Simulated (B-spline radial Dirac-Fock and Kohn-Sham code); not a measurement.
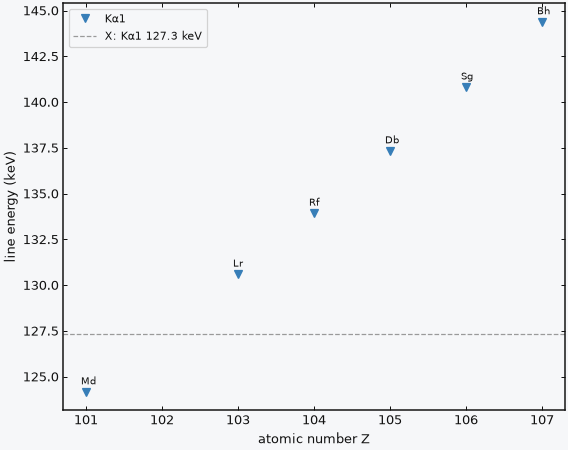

A Moseley plot: X-ray line energies of free neutral atoms against atomic number. The calculation used Dirac–Fock ΔSCF (average of configuration, Fermi nucleus, Breit and QED terms, no correlation) (a B-spline radial code).

The dashed line marks the Kα1 energy of an element X that is left out of the plot. Which element is it?

Nobelium, Z = 102: Kα1 = 127.3 keV falls between Md (124.2 keV) and Lr (130.6 keV), and √E is nearly linear in Z.
